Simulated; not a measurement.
A series of calculations on SiH$_{4}$OBrF

## 1. Relaxation

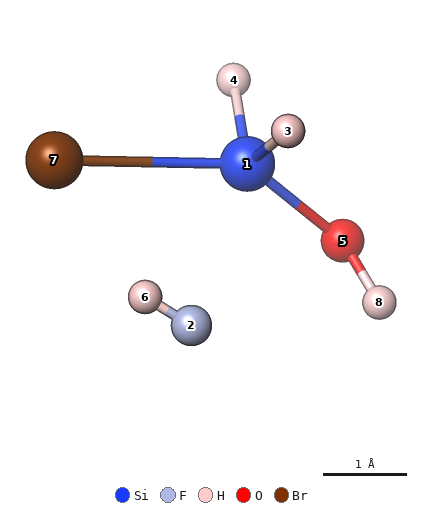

Starting structure of SiH4OBrF (started from a transition state, displaced along its imaginary mode). A ball-and-stick model, seen from a free direction.

The calculation used RKS PBE0-D4/def2-TZVP.

Input
```yaml
crystal:
  periodic: [false, false, false]
  atoms:
    - {symbol: Si, position_ang: [-0.605125, -0.013623, -0.212832]}
    - {symbol: F, position_ang: [1.581302, 0.037341, 0.296738]}
    - {symbol: H, position_ang: [-0.397297, -1.347466, -0.859806]}
    - {symbol: H, position_ang: [-1.812445, 0.717114, -0.500089]}
    - {symbol: O, position_ang: [-0.794645, -0.235933, 1.415840]}
    - {symbol: H, position_ang: [1.599287, 0.358659, -0.282538]}
    - {symbol: Br, position_ang: [0.641445, 1.260112, -1.823698]}
    - {symbol: H, position_ang: [-0.212524, -0.776203, 1.966386]}
basis:
  gaussian: {orbitals: def2-TZVP}
hamiltonian: {xc: pbe0, dispersion: d4}
relax: {f_tol: 0.005, max_steps: 200}
```

Run as
```bash
dft run in.yaml --threads 4 --pin off --events-out ev --progress --plain --max-ram 9574MiB
```

### Predict the outcome.

Over 19 geometry steps the energy falls by 532.1 kJ/mol. The largest force component goes from 40 to 0.00046 eV/Å. H8 moves most after the best rigid fit: 0.85 Å. By element the largest moves are H 0.85 Å, F 0.84 Å, Si 0.45 Å, Br 0.36 Å, O 0.30 Å. Among the contacts that change: Si1–F2 2.246 → 3.424 Å, F2–Br7 2.622 → 3.226 Å, H6–Br7 2.026 → 2.383 Å, F2–H6 0.663 → 0.934 Å. Among the angles between lasting bonds that change: O5–Si1–Br7 142.2° → 110.0°, H4–Si1–Br7 91.8° → 107.1°, H4–Si1–O5 99.7° → 108.2°. Among other motions, torsion angles change about Si1–O5 by about 20°.

Final geometry:

```xyz
8

Si   -1.0100   -0.0881   -0.4038
F     2.1738   -0.1646    0.8526
H    -0.9009   -1.4071   -1.0639
H    -2.3385    0.5286   -0.5655
O    -0.6511   -0.1126    1.1771
H     2.0026    0.3486    0.0906
Br    0.4648    1.2150   -1.5101
H     0.2593   -0.3198    1.4230
```

The end point in the same view:

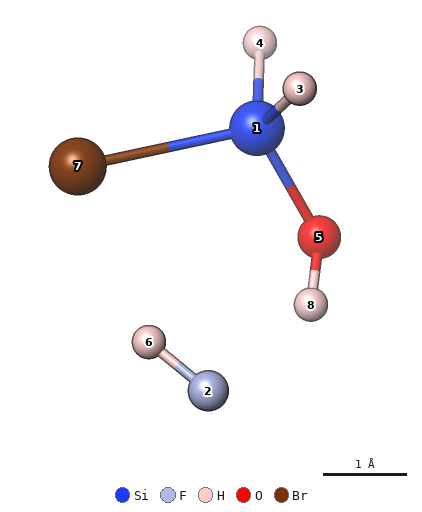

## 2. Relaxation

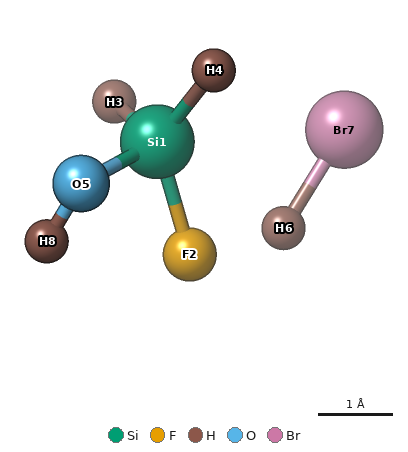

Starting structure of SiH₄OBrF (started from a transition state, displaced along its imaginary mode). A ball-and-stick model, seen at a tilt.

These are results of RKS PBE0-D4/def2-TZVP, not measurements.

Input file:
```yaml
crystal:
  periodic: [false, false, false]
  atoms:
    - {symbol: Si, position_ang: [-0.450617, -0.192022, -0.004006]}
    - {symbol: F, position_ang: [1.118803, 0.034307, 0.458139]}
    - {symbol: H, position_ang: [-0.386106, -1.377966, -0.848644]}
    - {symbol: H, position_ang: [-1.472137, 0.874832, -0.383356]}
    - {symbol: O, position_ang: [-0.927131, -0.407349, 1.542258]}
    - {symbol: H, position_ang: [1.550026, 0.741179, -0.742160]}
    - {symbol: Br, position_ang: [0.869626, 1.224733, -2.091809]}
    - {symbol: H, position_ang: [-0.302464, -0.897714, 2.069577]}
basis:
  gaussian: {orbitals: def2-TZVP}
hamiltonian: {xc: pbe0, dispersion: d4}
relax: {f_tol: 0.005, max_steps: 200}
```

Command:
```bash
dft run in.yaml --threads 4 --pin off --events-out ev --progress --plain --max-ram 9574MiB
```

What does the optimiser find from here?

The energy falls by 110.5 kJ/mol in 84 accepted moves (94 points after the start). The largest force component goes from 1.7 to 0.0028 eV/Å. The line search rejected the trial steps at points 8, 21, 31, 36, 41, 43, 56, 65 and more of the run, counted from 0. The forces were under the threshold at step 19 (counted from 0), but the run went on from there. The atom that moves furthest after the best rigid fit is Br7 (2.79 Å). By element the largest moves are Br 2.79 Å, F 2.32 Å, H 1.43 Å, O 0.72 Å, Si 0.64 Å. Among the contacts that change: Si1–Br7 2.848 → 3.939 Å, H6–Br7 1.587 → 1.426 Å, Si1–H4 1.525 → 1.474 Å, Si1–F2 1.652 → 1.609 Å. Among the angles between lasting bonds that change: F2–Si1–H4 127.6° → 107.9°, F2–Si1–O5 91.7° → 110.1°, H4–Si1–O5 97.6° → 107.0°. Cost: 3.7 min on 4 threads of Arm Neoverse V1, on a shared host.

The structure at the end:

```xyz
8

Si   -1.0847   -0.1497   -0.0044
F    -0.4845    1.0814   -0.8489
H    -1.0080   -1.3174   -0.9109
H    -2.4593    0.2016    0.3951
O    -0.2305   -0.3571    1.3623
H     1.7462    0.9759   -0.8629
Br    2.8214    0.1541   -0.4128
H     0.6994   -0.5887    1.2826
```

After the run, drawn alike:

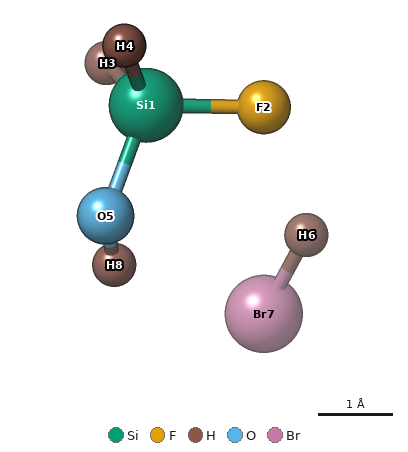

## 3. Reaction

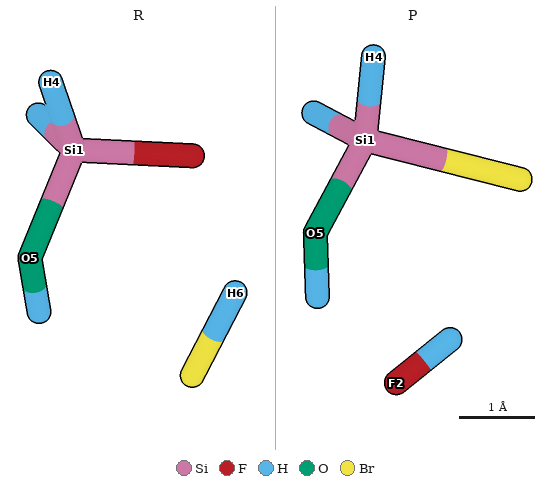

Reactant (R) and product (P) of one elementary step of SiH$_{4}$OBrF. A stick model, seen from a free direction.

Stationary points at PBE0-D4/def2-TZVP, single-point energies with CCSD(T)/CBS, r2SCAN0-D4, PBE-QIDH, wB97X-V, B2PLYP, CAM-B3LYP-D4 (def2-TZVPP where no basis is named). The energies are electronic, without zero-point or thermal terms, and both ends are the minima reached downhill from the saddle, with any fragments still in contact. CCSD(T)/CBS stands for a frozen-core estimate: MP2 correlation extrapolated from def2-TZVPP and def2-QZVPP, CCSD(T) minus MP2 from the smaller set.

What is the transition state like, and how high is the barrier?

Answer. Counted by bonded pieces, R holds HBr + SiH₃OF and P holds HF + SiH₃BrO. From R over the saddle to P, bonds form: Br–Si (3.94 → 2.62 → 2.26 Å), F–H (2.23 → 1.05 → 0.93 Å). Bonds break: F–Si (1.61 → 1.94 → 3.42 Å), Br–H (1.43 → 1.80 → 2.38 Å). The saddle has one imaginary mode, 298i cm⁻¹. With CCSD(T)/CBS the barrier is 38.7 kcal/mol from R and 29.8 kcal/mol from P, and P lies 9.0 kcal/mol above R.

```
       level  barrier from R (kcal/mol)  barrier from P (kcal/mol)  P less R (kcal/mol)
 CCSD(T)/CBS                       38.7                       29.8                  9.0
  r2SCAN0-D4                       35.8                       27.6                  8.2
    PBE-QIDH                       36.7                       29.1                  7.7
     wB97X-V                       37.8                       28.5                  9.3
      B2PLYP                       38.8                       28.8                 10.0
CAM-B3LYP-D4                       38.9                       28.1                 10.8
```

Against CCSD(T)/CBS, B2PLYP comes closest on the barrier from R (+0.1 kcal/mol) and r2SCAN0-D4 misses most (−2.9 kcal/mol).

The saddle point in the same view, with dashed sticks for the bonds that form or break:

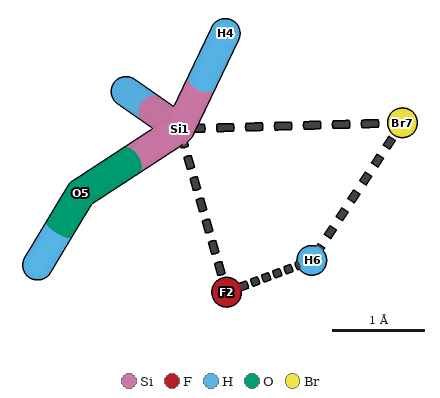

Limits of the set-up: the start holds two separate molecules, 2.2 Å apart at their closest, whose relative position is a soft coordinate.
